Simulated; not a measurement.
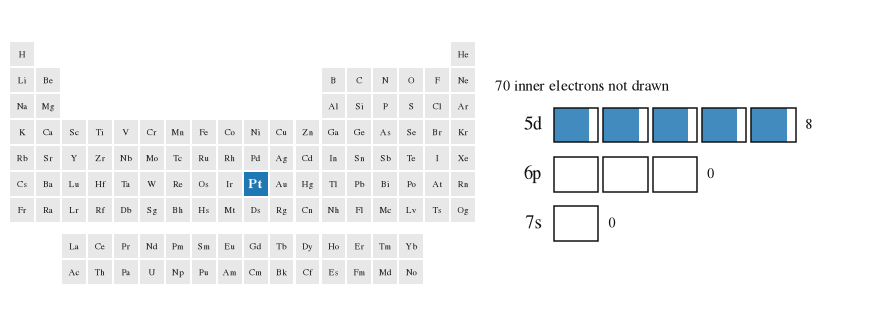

*Left, the place of platinum in the periodic table; right, the outer shells as the input fills them: a box for each of the 2l + 1 orbitals, shaded by the share of the shell that is filled, with the electron count at the right.*

# Atomic calculation, with input and output: Pt

- system: atomic platinum (Pt) in the configuration [Xe] 4f14 5d8 6s2 (high spin).
- method: scalar-relativistic Kohn-Sham, AM05, spin-polarised, spherical densities, finite nucleus (the in-house radial solver)

**Key numbers**

| quantity | value |
| --- | --- |
| outcome | converged |
| total energy | −18399.8080 hartree |
| kinetic energy | 20505.9571 hartree |
| electron–nucleus energy | −45715.8386 hartree |
| Hartree energy | 7154.2511 hartree |
| exchange–correlation energy | −344.177595 hartree |
| radius at density 0.001 e/bohr³ | 4.44 bohr |
| SCF iterations | 15 |
| hardware | 1 thread of Arm Neoverse N1, 77 GiB of memory available, shared host |

**Input file**
```
Z 78
configuration [Xe] 4f14 5d8 6s2 6p0 7s0
relativity scalar-relativistic
functional am05,am05
spin polarised
nucleus finite rms 5.427 fm
c 137.035999084
```

Energies in input and log are in hartree, lengths in bohr (the nuclear radius in fm).

The run was one of a batch that the task file lists, launched with:
```bash
python <driver script> task.json out
```

**Output**
```
1s      1   1.0000       -2878.92986435
2s      1   1.0000        -505.93210599
2p      1   3.0000        -438.75097921
3s      1   1.0000        -118.90494515
3p      1   3.0000         -99.33231576
3d      1   5.0000         -78.04642341
4s      1   1.0000         -25.60571796
4p      1   3.0000         -19.18244728
4d      1   5.0000         -11.37156162
4f      1   7.0000          -2.68665544
5s      1   1.0000          -3.85727037
5p      1   3.0000          -2.17239461
5d      1   5.0000          -0.31599303
6s      1   1.0000          -0.24838611
6p      1   0.0000          -0.04255755
7s      1   0.0000          -0.00346964
1s      2   1.0000       -2878.92977352
2s      2   1.0000        -505.92734875
2p      2   3.0000        -438.74701481
3s      2   1.0000        -118.90260570
3p      2   3.0000         -99.32981506
3d      2   5.0000         -78.04274863
4s      2   1.0000         -25.60099277
4p      2   3.0000         -19.17781753
4d      2   5.0000         -11.36606333
4f      2   7.0000          -2.67848284
5s      2   1.0000          -3.82378967
5p      2   3.0000          -2.13143504
5d      2   3.0000          -0.27227129
6s      2   1.0000          -0.22717918
6p      2   0.0000          -0.03681577
7s      2   0.0000          -0.00308310
Etot -18399.8080186017
Ekin 20505.957107790186
Encl -45715.83860504479
Eh 7154.25107346953
Exc -344.17759481662847
err 1.1494718962929042e-08
it 15
```

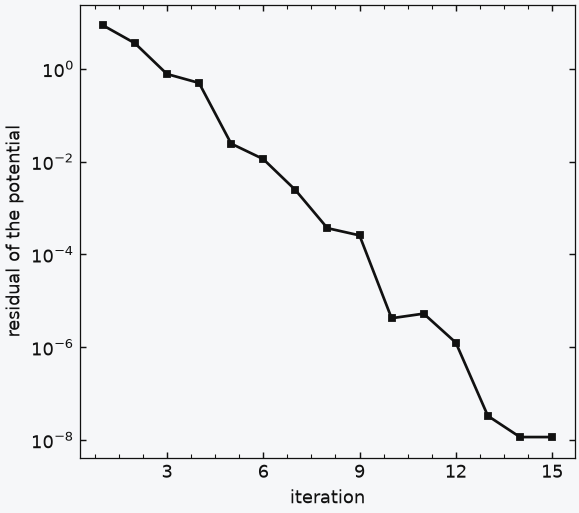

*Convergence: residual of the potential against the iteration.*

The residual falls almost steadily, with no more than small rises or pauses. It goes from 8.7 to 1.1×10⁻⁸ in 15 steps.

**Orbitals**

| orbital | occupation | energy (eV) | ⟨r⟩ (bohr) | outer maximum (bohr) |
| --- | --- | --- | --- | --- |
| 1s up | 1 | −78339.7 | 0.01716 | 0.0106 |
| 1s down | 1 | −78339.7 | 0.01716 | 0.0106 |
| 2s up | 1 | −13767.1 | 0.07240 | 0.0613 |
| 2s down | 1 | −13767.0 | 0.07240 | 0.0613 |
| 2p up | 3 | −11939.0 | 0.06525 | 0.0506 |
| 2p down | 3 | −11938.9 | 0.06525 | 0.0506 |
| 3s up | 1 | −3235.6 | 0.1873 | 0.173 |
| 3s down | 1 | −3235.5 | 0.1873 | 0.173 |
| 3p up | 3 | −2703.0 | 0.1883 | 0.172 |
| 3p down | 3 | −2702.9 | 0.1883 | 0.172 |
| 3d up | 5 | −2123.8 | 0.1705 | 0.140 |
| 3d down | 5 | −2123.7 | 0.1705 | 0.140 |
| 4s up | 1 | −696.767 | 0.4154 | 0.390 |
| 4s down | 1 | −696.639 | 0.4154 | 0.390 |
| 4p up | 3 | −521.981 | 0.4422 | 0.410 |
| 4p down | 3 | −521.855 | 0.4422 | 0.410 |
| 4d up | 5 | −309.436 | 0.4684 | 0.418 |
| 4d down | 5 | −309.286 | 0.4684 | 0.418 |
| 5s up | 1 | −104.962 | 0.9516 | 0.869 |
| 5s down | 1 | −104.051 | 0.9497 | 0.868 |
| 4f up | 7 | −73.108 | 0.5164 | 0.384 |
| 4f down | 7 | −72.885 | 0.5155 | 0.384 |
| 5p up | 3 | −59.114 | 1.101 | 0.977 |
| 5p down | 3 | −57.999 | 1.099 | 0.975 |
| 5d up | 5 | −8.599 | 1.624 | 1.25 |
| 5d down | 3 | −7.409 | 1.650 | 1.25 |
| 6s up | 1 | −6.759 | 2.777 | 2.30 |
| 6s down | 1 | −6.182 | 2.857 | 2.35 |

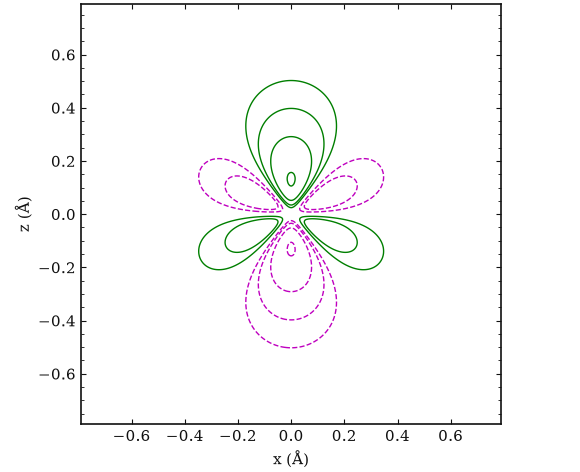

*One occupied orbital of down spin is shown. In the xz plane through the nucleus, contours of ψ are drawn, solid for positive and dashed for negative values, each about twice the one before. (1 bohr = 0.529 Å.) The radial function comes from the spherical calculation and is multiplied by a real spherical harmonic; the overall sign is chosen so that the largest lobe of P(r) is positive; at the scalar-relativistic level it is the large component.*

It is 4f(z³) of down spin. It has the nodal plane xy and two cones about z and no radial node. The maximum of P² lies at 0.384 bohr, ⟨r⟩ = 0.516 bohr, 90 % of the charge lies within 0.832 bohr, and the eigenvalue is −72.9 eV, with 7 electrons in the shell for this spin.

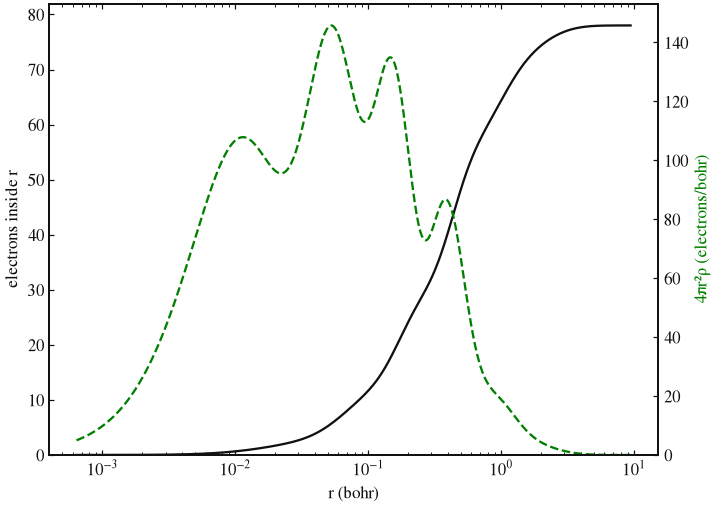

*The number of electrons inside radius r (solid) and the radial density 4πr²ρ (dashed).*

The count levels off at 78 electrons. Half of them lie within 0.384 bohr, 90 % within 1.41 bohr and 99 % within 3.32 bohr. The radial density has minima at 0.0222, 0.0952 and 0.271 bohr, where the count stands at 1.9, 11.1 and 30.0; these part the shells that the density resolves.

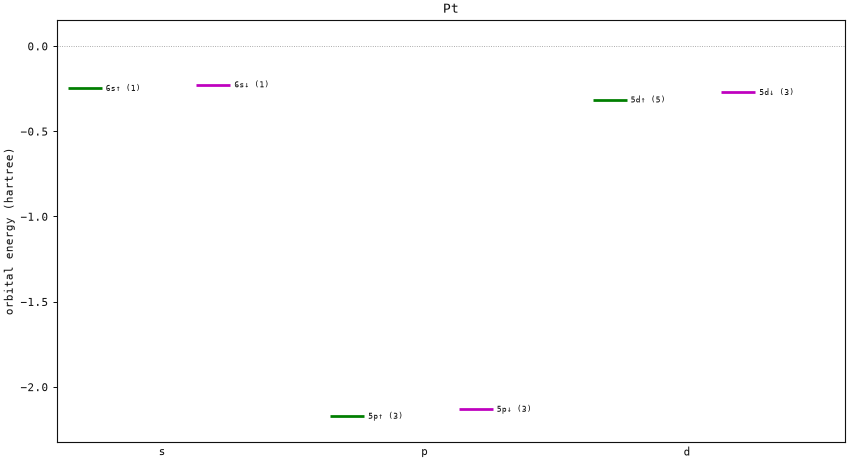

*The outer levels are drawn by angular momentum (occupations in brackets, up spins at the left of each column and down spins at the right).*

The highest occupied level is 6s down at −0.227 hartree. The highest 4 occupied levels, from the top down, are 6s down (−0.227 hartree), 6s up (−0.248 hartree), 5d down (−0.272 hartree), 5d up (−0.316 hartree). The largest exchange splitting (down less up) among the shells drawn in both spins is that of 5d, 0.0437 hartree. The open 5d shell lies under a filled one.

Cost: the run behind this took 0.41 s on one thread of Arm Neoverse N1. The machine was shared with other jobs, which can slow a run.
